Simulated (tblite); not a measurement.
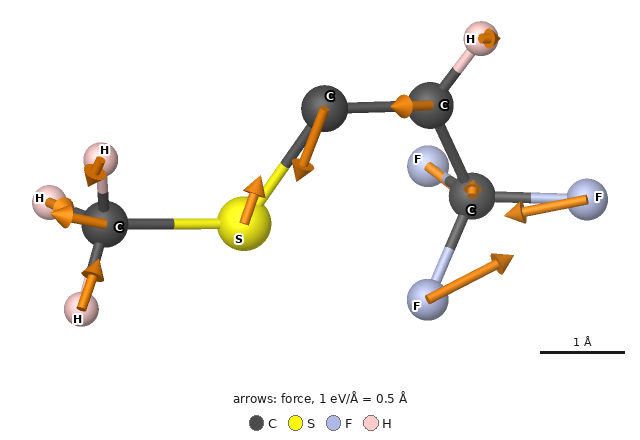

Starting geometry of C4H4F3S (multiplicity 2) with the computed forces as orange arrows. A ball-and-stick model, seen at a tilt.

These are results of GFN2-xTB geometry optimisation, gas phase (tblite 0.8.0), not measurements. 

> Is this structure relaxed? If not, where do the atoms go?

It isn't relaxed: the largest force vector, on an F atom, is 2.45 eV/Å. The final displacements follow the starting forces only in part (cosine between the two patterns 0.37). The largest move after the best rigid fit is that of the S atom, 1.11 Å. By element the largest moves are S 1.11 Å, H 0.82 Å, F 0.49 Å, C 0.45 Å. Some distances before and after: F–S 2.416 → 3.651 Å, C–S 1.805 → 1.664 Å, C–F 1.406 → 1.343 Å, C–S 1.778 → 1.832 Å. Bond angles that change, for instance: S–C–C 115.1° → 138.9°, C–S–C 112.7° → 99.2°, C–C–F 103.0° → 112.8°. Among other motions, groups turn about C–S by about 70°, C–S by about 35°, C–C by about 25°. Over 88 geometry steps the energy falls by 1.362 eV. Cost: 0.83 s on 1 thread of Intel(R) Xeon(R) Platinum 8259CL CPU @ 2.50GHz (shared host).
